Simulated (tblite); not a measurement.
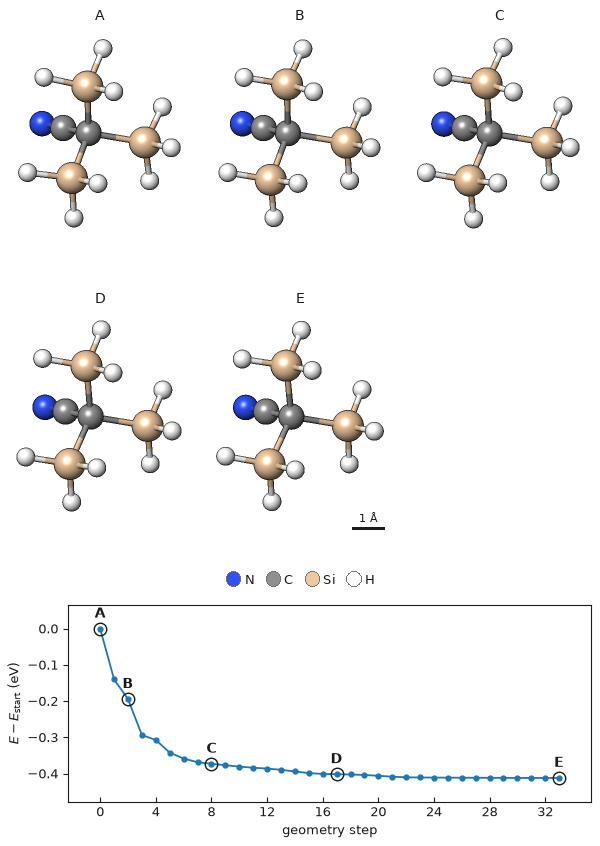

Frames of a relaxation of C$_{2}$H$_{9}$NSi$_{3}$, marked on the history of the run. A ball-and-stick model, seen at a tilt.

Computed with GFN2-xTB geometry optimisation, gas phase in tblite. 

### Describe the path.

The atom that moves furthest after the best rigid fit is the N atom (0.19 Å). By element the largest moves are N 0.19 Å, C 0.17 Å, H 0.15 Å, Si 0.14 Å. Some distances before and after: C–Si 1.826 → 1.917 Å, C–Si 1.856 → 1.918 Å, C–C 1.448 → 1.416 Å, H–Si 1.489 → 1.463 Å. Bond angles that change, for instance: C–C–Si 112.9° → 107.0°, Si–C–Si 106.4° → 111.9°, Si–C–Si 106.8° → 111.9°. The energy falls by 0.412 eV in 33 geometry steps. From step 0 to 2: a Si atom moves most (0.08 Å), energy −0.195 eV. From step 2 to 8: a C atom moves most (0.10 Å), energy −0.179 eV. From step 8 to 17: an H atom moves most (0.08 Å), energy −0.029 eV. From step 17 to 33: H atoms move most (0.09 Å), energy −0.010 eV.

```csv
step,"E − E(0), eV"
0,0.0000
1,-0.1401
2,-0.1945
3,-0.2936
4,-0.3073
5,-0.3422
6,-0.3586
7,-0.3687
8,-0.3731
9,-0.3770
10,-0.3808
11,-0.3839
12,-0.3863
14,-0.3943
15,-0.3987
16,-0.4010
17,-0.4019
18,-0.4026
20,-0.4062
21,-0.4087
22,-0.4103
23,-0.4109
25,-0.4113
26,-0.4114
27,-0.4116
28,-0.4118
29,-0.4119
31,-0.4121
32,-0.4121
33,-0.4121
```

Run time: the GFN2-xTB geometry optimisation behind this (15 atoms in its input) took 0.19 s (wall time) on one thread of Arm Neoverse V2, with a peak memory of 0.18 GiB. The host was shared with other jobs, which can slow a run.
